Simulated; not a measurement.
## Molecular dynamics, with input and output: CH$_{8}$AlNS (part 1 of 3)

- system: CH$_{8}$AlNS
- method: RKS BHLYP/def2-SVP

It belongs to a series of runs on one base structure; here: dynamics from the highest image of the converged band. Figures and captions count atoms from 1; the log counts them from 0 in places.

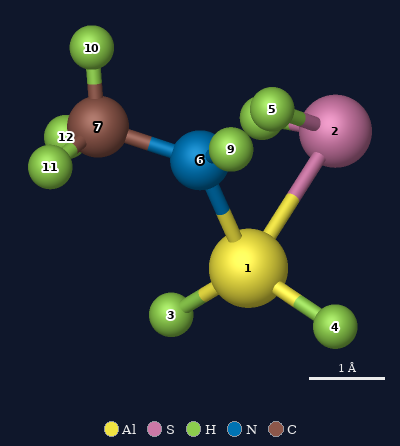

Fig. 1: The structure as given in the input (ball-and-stick view, seen at a tilt; atoms are numbered from 1 in the order of the input). Sticks mark near contacts. Bond lengths as drawn: Al–H 1.58 Å, Al–N 1.87 Å, Al–S 2.55 Å, C–H 1.09 to 1.10 Å, C–N 1.45 Å, H–N 1.01 Å and H–S 1.34 to 1.47 Å.

### Input file
```yaml
crystal:
  periodic: [false, false, false]
  atoms:
    - { symbol: Al, position_ang: [-0.9261, -1.178615, 0.01869] }
    - { symbol: S, position_ang: [0.684558, -1.306238, 1.990484] }
    - { symbol: H, position_ang: [-0.244505, -2.00732, -1.137092] }
    - { symbol: H, position_ang: [-2.336759, -1.490622, 0.646664] }
    - { symbol: H, position_ang: [0.400429, -0.037145, 1.30949] }
    - { symbol: "N", position_ang: [-0.43685, 0.628564, 0.065708] }
    - { symbol: C, position_ang: [0.374314, 1.290268, -0.938243] }
    - { symbol: H, position_ang: [1.774859, -1.558562, 1.249995] }
    - { symbol: H, position_ang: [-1.122844, 1.264897, 0.450944] }
    - { symbol: H, position_ang: [0.911138, 2.154559, -0.52951] }
    - { symbol: H, position_ang: [-0.205078, 1.643109, -1.801028] }
    - { symbol: H, position_ang: [1.126837, 0.597107, -1.326203] }
basis:
  gaussian: { orbitals: def2-SVP }
hamiltonian:
  xc: { name: BHLYP }
md:
  timestep: 0.5
  n_steps: 200
  ensemble: nve
  temperature: 100.0
  initial_velocities: maxwell_boltzmann
  seed: 10362
```

Run as:
```bash
dft run input.yaml --threads 2 --pin off --max-ram 3072MiB --backend cpu --events-out ev --progress --plain --runs-dir out
```

### What the program printed
```
Engine: dft, x86_64-unknown-linux-gnu
Functional definition: BHLYP
  parameter a = 0.5
  exchange = (1 - a)*b88_x + a*exact_x
  correlation = lyp_c
1109 factors; integrals over basis functions are off by at most 3.6e-4 eV
mean field evaluation 1: about -20076.8473 eV, gradient 4.2e1 eV
mean field evaluation 2: about -20075.7412 eV, gradient 4.8e1 eV
mean field evaluation 4: about -20080.8879 eV, gradient 1.6e0 eV
mean field evaluation 8: about -20080.9397 eV, gradient 7.2e-2 eV
mean field evaluation 16: about -20080.9397 eV, gradient 4.5e-5 eV
mean field -20080.93969547 eV, -737.9609224589 hartree, gradient 4.5e-5 eV, S^2 0.000000; 0 other end points of the search recorded, 0 dependent functions left out
the calculation of the forces begins
reference -20080.93987635 eV, -737.9609291060 hartree; 25, 25 occupied and 79, 79 virtual orbitals, 1109 factors
md step     0: t =     0.00 fs  T =   100.0 K  F+E_penalty+E_count = -20080.93969547 eV  E_kin = 0.129260 eV  conserved = -20080.81043547 eV  (25 SCF iters)
these checks for a lower state are left out or cut short: starts, cluster_reference, orbital_swaps, neighbouring_geometries, increment
1109 factors; integrals over basis functions are off by at most 3.6e-4 eV
mean field -20080.93610806 eV, -737.9607906238 hartree, gradient 1.4e-5 eV, S^2 0.000000; 0 other end points of the search recorded, 0 dependent functions left out
the calculation of the forces begins
reference -20080.93628901 eV, -737.9607972737 hartree; 25, 25 occupied and 79, 79 virtual orbitals, 1109 factors
md step     1: t =     0.50 fs  T =    97.3 K  F+E_penalty+E_count = -20080.93610806 eV  E_kin = 0.125728 eV  conserved = -20080.81037981 eV  (25 SCF iters)
[... from here on the SCF iterations and repeated set-up lines of each step are left out, up to the last step ...]
md step     2: t =     1.00 fs  T =    90.0 K  F+E_penalty+E_count = -20080.92650275 eV  E_kin = 0.116284 eV  conserved = -20080.81021864 eV  (25 SCF iters)
md step     3: t =     1.50 fs  T =    80.0 K  F+E_penalty+E_count = -20080.91342498 eV  E_kin = 0.103422 eV  conserved = -20080.81000256 eV  (25 SCF iters)
md step     4: t =     2.00 fs  T =    70.0 K  F+E_penalty+E_count = -20080.90026818 eV  E_kin = 0.090465 eV  conserved = -20080.80980361 eV  (24 SCF iters)
md step     5: t =     2.50 fs  T =    62.2 K  F+E_penalty+E_count = -20080.89014506 eV  E_kin = 0.080455 eV  conserved = -20080.80968983 eV  (23 SCF iters)
md step     6: t =     3.00 fs  T =    58.1 K  F+E_penalty+E_count = -20080.88483851 eV  E_kin = 0.075142 eV  conserved = -20080.80969617 eV  (23 SCF iters)
md step     7: t =     3.50 fs  T =    57.6 K  F+E_penalty+E_count = -20080.88425945 eV  E_kin = 0.074449 eV  conserved = -20080.80981039 eV  (23 SCF iters)
md step     8: t =     4.00 fs  T =    59.3 K  F+E_penalty+E_count = -20080.88663141 eV  E_kin = 0.076651 eV  conserved = -20080.80998020 eV  (24 SCF iters)
md step     9: t =     4.50 fs  T =    61.2 K  F+E_penalty+E_count = -20080.88929884 eV  E_kin = 0.079162 eV  conserved = -20080.81013707 eV  (24 SCF iters)
md step    10: t =     5.00 fs  T =    61.6 K  F+E_penalty+E_count = -20080.88979467 eV  E_kin = 0.079571 eV  conserved = -20080.81022354 eV  (25 SCF iters)
md step    11: t =     5.50 fs  T =    59.2 K  F+E_penalty+E_count = -20080.88673986 eV  E_kin = 0.076527 eV  conserved = -20080.81021251 eV  (24 SCF iters)
md step    12: t =     6.00 fs  T =    54.3 K  F+E_penalty+E_count = -20080.88027256 eV  E_kin = 0.070159 eV  conserved = -20080.81011326 eV  (25 SCF iters)
md step    13: t =     6.50 fs  T =    47.9 K  F+E_penalty+E_count = -20080.87191398 eV  E_kin = 0.061949 eV  conserved = -20080.80996457 eV  (24 SCF iters)
md step    14: t =     7.00 fs  T =    41.9 K  F+E_penalty+E_count = -20080.86397379 eV  E_kin = 0.054155 eV  conserved = -20080.80981834 eV  (23 SCF iters)
md step    15: t =     7.50 fs  T =    37.9 K  F+E_penalty+E_count = -20080.85873324 eV  E_kin = 0.049010 eV  conserved = -20080.80972336 eV  (24 SCF iters)
md step    16: t =     8.00 fs  T =    37.1 K  F+E_penalty+E_count = -20080.85768212 eV  E_kin = 0.047974 eV  conserved = -20080.80970813 eV  (24 SCF iters)
md step    17: t =     8.50 fs  T =    39.7 K  F+E_penalty+E_count = -20080.86106088 eV  E_kin = 0.051286 eV  conserved = -20080.80977464 eV  (24 SCF iters)
md step    18: t =     9.00 fs  T =    44.8 K  F+E_penalty+E_count = -20080.86783009 eV  E_kin = 0.057932 eV  conserved = -20080.80989857 eV  (24 SCF iters)
md step    19: t =     9.50 fs  T =    51.1 K  F+E_penalty+E_count = -20080.87604919 eV  E_kin = 0.066010 eV  conserved = -20080.81003963 eV  (23 SCF iters)
md step    20: t =    10.00 fs  T =    56.7 K  F+E_penalty+E_count = -20080.88350843 eV  E_kin = 0.073353 eV  conserved = -20080.81015522 eV  (27 SCF iters)
md step    21: t =    10.50 fs  T =    60.5 K  F+E_penalty+E_count = -20080.88840073 eV  E_kin = 0.078188 eV  conserved = -20080.81021282 eV  (25 SCF iters)
md step    22: t =    11.00 fs  T =    61.6 K  F+E_penalty+E_count = -20080.88983341 eV  E_kin = 0.079635 eV  conserved = -20080.81019889 eV  (24 SCF iters)
md step    23: t =    11.50 fs  T =    60.3 K  F+E_penalty+E_count = -20080.88803760 eV  E_kin = 0.077914 eV  conserved = -20080.81012331 eV  (25 SCF iters)
md step    24: t =    12.00 fs  T =    57.4 K  F+E_penalty+E_count = -20080.88421295 eV  E_kin = 0.074197 eV  conserved = -20080.81001614 eV  (24 SCF iters)
md step    25: t =    12.50 fs  T =    54.3 K  F+E_penalty+E_count = -20080.88005363 eV  E_kin = 0.070136 eV  conserved = -20080.80991715 eV  (24 SCF iters)
md step    26: t =    13.00 fs  T =    52.0 K  F+E_penalty+E_count = -20080.87712325 eV  E_kin = 0.067262 eV  conserved = -20080.80986116 eV  (25 SCF iters)
md step    27: t =    13.50 fs  T =    51.4 K  F+E_penalty+E_count = -20080.87632076 eV  E_kin = 0.066458 eV  conserved = -20080.80986228 eV  (25 SCF iters)
md step    28: t =    14.00 fs  T =    52.4 K  F+E_penalty+E_count = -20080.87765575 eV  E_kin = 0.067745 eV  conserved = -20080.80991116 eV  (25 SCF iters)
md step    29: t =    14.50 fs  T =    54.5 K  F+E_penalty+E_count = -20080.88038488 eV  E_kin = 0.070402 eV  conserved = -20080.80998330 eV  (25 SCF iters)
md step    30: t =    15.00 fs  T =    56.7 K  F+E_penalty+E_count = -20080.88338792 eV  E_kin = 0.073336 eV  conserved = -20080.81005208 eV  (25 SCF iters)
md step    31: t =    15.50 fs  T =    58.4 K  F+E_penalty+E_count = -20080.88558573 eV  E_kin = 0.075488 eV  conserved = -20080.81009789 eV  (25 SCF iters)
md step    32: t =    16.00 fs  T =    58.9 K  F+E_penalty+E_count = -20080.88625764 eV  E_kin = 0.076148 eV  conserved = -20080.81011008 eV  (24 SCF iters)
md step    33: t =    16.50 fs  T =    58.1 K  F+E_penalty+E_count = -20080.88521721 eV  E_kin = 0.075131 eV  conserved = -20080.81008595 eV  (24 SCF iters)
md step    34: t =    17.00 fs  T =    56.3 K  F+E_penalty+E_count = -20080.88285509 eV  E_kin = 0.072825 eV  conserved = -20080.81003034 eV  (25 SCF iters)
md step    35: t =    17.50 fs  T =    54.2 K  F+E_penalty+E_count = -20080.88005054 eV  E_kin = 0.070093 eV  conserved = -20080.80995753 eV  (25 SCF iters)
md step    36: t =    18.00 fs  T =    52.6 K  F+E_penalty+E_count = -20080.87793934 eV  E_kin = 0.068050 eV  conserved = -20080.80988961 eV  (25 SCF iters)
md step    37: t =    18.50 fs  T =    52.4 K  F+E_penalty+E_count = -20080.87757001 eV  E_kin = 0.067721 eV  conserved = -20080.80984947 eV  (25 SCF iters)
md step    38: t =    19.00 fs  T =    53.9 K  F+E_penalty+E_count = -20080.87955368 eV  E_kin = 0.069703 eV  conserved = -20080.80985113 eV  (25 SCF iters)
md step    39: t =    19.50 fs  T =    57.2 K  F+E_penalty+E_count = -20080.88385025 eV  E_kin = 0.073957 eV  conserved = -20080.80989362 eV  (24 SCF iters)
md step    40: t =    20.00 fs  T =    61.8 K  F+E_penalty+E_count = -20080.88978622 eV  E_kin = 0.079825 eV  conserved = -20080.80996084 eV  (25 SCF iters)
md step    41: t =    20.50 fs  T =    66.7 K  F+E_penalty+E_count = -20080.89630282 eV  E_kin = 0.086274 eV  conserved = -20080.81002873 eV  (25 SCF iters)
md step    42: t =    21.00 fs  T =    71.4 K  F+E_penalty+E_count = -20080.90233327 eV  E_kin = 0.092260 eV  conserved = -20080.81007368 eV  (27 SCF iters)
md step    43: t =    21.50 fs  T =    75.1 K  F+E_penalty+E_count = -20080.90716979 eV  E_kin = 0.097088 eV  conserved = -20080.81008172 eV  (25 SCF iters)
md step    44: t =    22.00 fs  T =    77.8 K  F+E_penalty+E_count = -20080.91068152 eV  E_kin = 0.100628 eV  conserved = -20080.81005379 eV  (24 SCF iters)
md step    45: t =    22.50 fs  T =    79.9 K  F+E_penalty+E_count = -20080.91329602 eV  E_kin = 0.103289 eV  conserved = -20080.81000721 eV  (25 SCF iters)
md step    46: t =    23.00 fs  T =    81.8 K  F+E_penalty+E_count = -20080.91573454 eV  E_kin = 0.105766 eV  conserved = -20080.80996809 eV  (25 SCF iters)
md step    47: t =    23.50 fs  T =    84.1 K  F+E_penalty+E_count = -20080.91860833 eV  E_kin = 0.108649 eV  conserved = -20080.80995942 eV  (25 SCF iters)
md step    48: t =    24.00 fs  T =    86.7 K  F+E_penalty+E_count = -20080.92206410 eV  E_kin = 0.112075 eV  conserved = -20080.80998927 eV  (25 SCF iters)
md step    49: t =    24.50 fs  T =    89.4 K  F+E_penalty+E_count = -20080.92566031 eV  E_kin = 0.115615 eV  conserved = -20080.81004529 eV  (24 SCF iters)
md step    50: t =    25.00 fs  T =    91.6 K  F+E_penalty+E_count = -20080.92854419 eV  E_kin = 0.118442 eV  conserved = -20080.81010259 eV  (24 SCF iters)
md step    51: t =    25.50 fs  T =    92.6 K  F+E_penalty+E_count = -20080.92983369 eV  E_kin = 0.119699 eV  conserved = -20080.81013477 eV  (24 SCF iters)
md step    52: t =    26.00 fs  T =    92.0 K  F+E_penalty+E_count = -20080.92902568 eV  E_kin = 0.118900 eV  conserved = -20080.81012538 eV  (24 SCF iters)
md step    53: t =    26.50 fs  T =    89.9 K  F+E_penalty+E_count = -20080.92625993 eV  E_kin = 0.116188 eV  conserved = -20080.81007240 eV  (25 SCF iters)
md step    54: t =    27.00 fs  T =    86.9 K  F+E_penalty+E_count = -20080.92235534 eV  E_kin = 0.112367 eV  conserved = -20080.80998861 eV  (24 SCF iters)
md step    55: t =    27.50 fs  T =    84.1 K  F+E_penalty+E_count = -20080.91861657 eV  E_kin = 0.108719 eV  conserved = -20080.80989708 eV  (25 SCF iters)
md step    56: t =    28.00 fs  T =    82.5 K  F+E_penalty+E_count = -20080.91647133 eV  E_kin = 0.106646 eV  conserved = -20080.80982546 eV  (25 SCF iters)
md step    57: t =    28.50 fs  T =    83.0 K  F+E_penalty+E_count = -20080.91703209 eV  E_kin = 0.107233 eV  conserved = -20080.80979878 eV  (24 SCF iters)
md step    58: t =    29.00 fs  T =    85.8 K  F+E_penalty+E_count = -20080.92070154 eV  E_kin = 0.110870 eV  conserved = -20080.80983114 eV  (24 SCF iters)
md step    59: t =    29.50 fs  T =    90.5 K  F+E_penalty+E_count = -20080.92695334 eV  E_kin = 0.117034 eV  conserved = -20080.80991910 eV  (25 SCF iters)
md step    60: t =    30.00 fs  T =    96.2 K  F+E_penalty+E_count = -20080.93439158 eV  E_kin = 0.124352 eV  conserved = -20080.81003971 eV  (25 SCF iters)
md step    61: t =    30.50 fs  T =   101.3 K  F+E_penalty+E_count = -20080.94111478 eV  E_kin = 0.130959 eV  conserved = -20080.81015612 eV  (24 SCF iters)
md step    62: t =    31.00 fs  T =   104.5 K  F+E_penalty+E_count = -20080.94530153 eV  E_kin = 0.135074 eV  conserved = -20080.81022758 eV  (25 SCF iters)
md step    63: t =    31.50 fs  T =   104.9 K  F+E_penalty+E_count = -20080.94584903 eV  E_kin = 0.135626 eV  conserved = -20080.81022327 eV  (24 SCF iters)
md step    64: t =    32.00 fs  T =   102.7 K  F+E_penalty+E_count = -20080.94285009 eV  E_kin = 0.132715 eV  conserved = -20080.81013480 eV  (24 SCF iters)
md step    65: t =    32.50 fs  T =    98.8 K  F+E_penalty+E_count = -20080.93771327 eV  E_kin = 0.127729 eV  conserved = -20080.80998383 eV  (27 SCF iters)
md step    66: t =    33.00 fs  T =    95.2 K  F+E_penalty+E_count = -20080.93281271 eV  E_kin = 0.122993 eV  conserved = -20080.80981962 eV  (24 SCF iters)
md step    67: t =    33.50 fs  T =    93.6 K  F+E_penalty+E_count = -20080.93071095 eV  E_kin = 0.121006 eV  conserved = -20080.80970452 eV  (24 SCF iters)
md step    68: t =    34.00 fs  T =    95.5 K  F+E_penalty+E_count = -20080.93319357 eV  E_kin = 0.123505 eV  conserved = -20080.80968838 eV  (24 SCF iters)
md step    69: t =    34.50 fs  T =   101.1 K  F+E_penalty+E_count = -20080.94050442 eV  E_kin = 0.130720 eV  conserved = -20080.80978481 eV  (25 SCF iters)
md step    70: t =    35.00 fs  T =   109.2 K  F+E_penalty+E_count = -20080.95114164 eV  E_kin = 0.141179 eV  conserved = -20080.80996242 eV  (24 SCF iters)
md step    71: t =    35.50 fs  T =   117.7 K  F+E_penalty+E_count = -20080.96234404 eV  E_kin = 0.152186 eV  conserved = -20080.81015757 eV  (24 SCF iters)
md step    72: t =    36.00 fs  T =   124.4 K  F+E_penalty+E_count = -20080.97107699 eV  E_kin = 0.160776 eV  conserved = -20080.81030065 eV  (24 SCF iters)
md step    73: t =    36.50 fs  T =   127.5 K  F+E_penalty+E_count = -20080.97511340 eV  E_kin = 0.164771 eV  conserved = -20080.81034264 eV  (25 SCF iters)
md step    74: t =    37.00 fs  T =   126.5 K  F+E_penalty+E_count = -20080.97380010 eV  E_kin = 0.163529 eV  conserved = -20080.81027132 eV  (25 SCF iters)
md step    75: t =    37.50 fs  T =   122.3 K  F+E_penalty+E_count = -20080.96826016 eV  E_kin = 0.158149 eV  conserved = -20080.81011159 eV  (25 SCF iters)
md step    76: t =    38.00 fs  T =   116.9 K  F+E_penalty+E_count = -20080.96100502 eV  E_kin = 0.151089 eV  conserved = -20080.80991632 eV  (25 SCF iters)
md step    77: t =    38.50 fs  T =   112.5 K  F+E_penalty+E_count = -20080.95510531 eV  E_kin = 0.145356 eV  conserved = -20080.80974933 eV  (25 SCF iters)
md step    78: t =    39.00 fs  T =   111.0 K  F+E_penalty+E_count = -20080.95319098 eV  E_kin = 0.143526 eV  conserved = -20080.80966460 eV  (25 SCF iters)
md step    79: t =    39.50 fs  T =   113.7 K  F+E_penalty+E_count = -20080.95660119 eV  E_kin = 0.146912 eV  conserved = -20080.80968916 eV  (25 SCF iters)
md step    80: t =    40.00 fs  T =   120.0 K  F+E_penalty+E_count = -20080.96496034 eV  E_kin = 0.155146 eV  conserved = -20080.80981389 eV  (25 SCF iters)
md step    81: t =    40.50 fs  T =   128.7 K  F+E_penalty+E_count = -20080.97632211 eV  E_kin = 0.166325 eV  conserved = -20080.80999687 eV  (24 SCF iters)
md step    82: t =    41.00 fs  T =   137.4 K  F+E_penalty+E_count = -20080.98782257 eV  E_kin = 0.177644 eV  conserved = -20080.81017852 eV  (25 SCF iters)
md step    83: t =    41.50 fs  T =   144.1 K  F+E_penalty+E_count = -20080.99660525 eV  E_kin = 0.186302 eV  conserved = -20080.81030371 eV  (25 SCF iters)
md step    84: t =    42.00 fs  T =   147.3 K  F+E_penalty+E_count = -20081.00069355 eV  E_kin = 0.190356 eV  conserved = -20080.81033723 eV  (24 SCF iters)
md step    85: t =    42.50 fs  T =   146.4 K  F+E_penalty+E_count = -20080.99954446 eV  E_kin = 0.189270 eV  conserved = -20080.81027401 eV  (24 SCF iters)
md step    86: t =    43.00 fs  T =   142.3 K  F+E_penalty+E_count = -20080.99413626 eV  E_kin = 0.183999 eV  conserved = -20080.81013747 eV  (25 SCF iters)
md step    87: t =    43.50 fs  T =   136.6 K  F+E_penalty+E_count = -20080.98660325 eV  E_kin = 0.176632 eV  conserved = -20080.80997082 eV  (27 SCF iters)
md step    88: t =    44.00 fs  T =   131.3 K  F+E_penalty+E_count = -20080.97955196 eV  E_kin = 0.169727 eV  conserved = -20080.80982458 eV  (25 SCF iters)
md step    89: t =    44.50 fs  T =   128.1 K  F+E_penalty+E_count = -20080.97526998 eV  E_kin = 0.165529 eV  conserved = -20080.80974071 eV  (24 SCF iters)
md step    90: t =    45.00 fs  T =   127.9 K  F+E_penalty+E_count = -20080.97506914 eV  E_kin = 0.165329 eV  conserved = -20080.80974007 eV  (25 SCF iters)
md step    91: t =    45.50 fs  T =   130.9 K  F+E_penalty+E_count = -20080.97895886 eV  E_kin = 0.169142 eV  conserved = -20080.80981707 eV  (25 SCF iters)
md step    92: t =    46.00 fs  T =   136.0 K  F+E_penalty+E_count = -20080.98573199 eV  E_kin = 0.175788 eV  conserved = -20080.80994376 eV  (24 SCF iters)
md step    93: t =    46.50 fs  T =   141.8 K  F+E_penalty+E_count = -20080.99340155 eV  E_kin = 0.183321 eV  conserved = -20080.81008076 eV  (24 SCF iters)
md step    94: t =    47.00 fs  T =   146.7 K  F+E_penalty+E_count = -20080.99982193 eV  E_kin = 0.189633 eV  conserved = -20080.81018891 eV  (25 SCF iters)
md step    95: t =    47.50 fs  T =   149.4 K  F+E_penalty+E_count = -20081.00330652 eV  E_kin = 0.193068 eV  conserved = -20080.81023897 eV  (24 SCF iters)
md step    96: t =    48.00 fs  T =   149.2 K  F+E_penalty+E_count = -20081.00308973 eV  E_kin = 0.192872 eV  conserved = -20080.81021786 eV  (24 SCF iters)
md step    97: t =    48.50 fs  T =   146.5 K  F+E_penalty+E_count = -20080.99953385 eV  E_kin = 0.189403 eV  conserved = -20080.81013106 eV  (24 SCF iters)
md step    98: t =    49.00 fs  T =   142.4 K  F+E_penalty+E_count = -20080.99403286 eV  E_kin = 0.184030 eV  conserved = -20080.81000300 eV  (25 SCF iters)
md step    99: t =    49.50 fs  T =   138.3 K  F+E_penalty+E_count = -20080.98861959 eV  E_kin = 0.178747 eV  conserved = -20080.80987219 eV  (25 SCF iters)
md step   100: t =    50.00 fs  T =   135.8 K  F+E_penalty+E_count = -20080.98536333 eV  E_kin = 0.175584 eV  conserved = -20080.80977918 eV  (24 SCF iters)
md step   101: t =    50.50 fs  T =   136.1 K  F+E_penalty+E_count = -20080.98573481 eV  E_kin = 0.175981 eV  conserved = -20080.80975371 eV  (24 SCF iters)
md step   102: t =    51.00 fs  T =   139.5 K  F+E_penalty+E_count = -20080.99014421 eV  E_kin = 0.180340 eV  conserved = -20080.80980392 eV  (24 SCF iters)
md step   103: t =    51.50 fs  T =   145.4 K  F+E_penalty+E_count = -20080.99781531 eV  E_kin = 0.187902 eV  conserved = -20080.80991347 eV  (24 SCF iters)
md step   104: t =    52.00 fs  T =   152.4 K  F+E_penalty+E_count = -20081.00704100 eV  E_kin = 0.196994 eV  conserved = -20080.81004673 eV  (25 SCF iters)
md step   105: t =    52.50 fs  T =   159.0 K  F+E_penalty+E_count = -20081.01573816 eV  E_kin = 0.205578 eV  conserved = -20080.81016046 eV  (25 SCF iters)
```

The BHLYP/def2-SVP dynamics run behind this (12 atoms in its input) took 3.1 min (wall time) on 2 threads of AMD EPYC 9R45 (Zen 5), with a peak memory of 0.24 GiB. The host was shared, and the program was a development build.
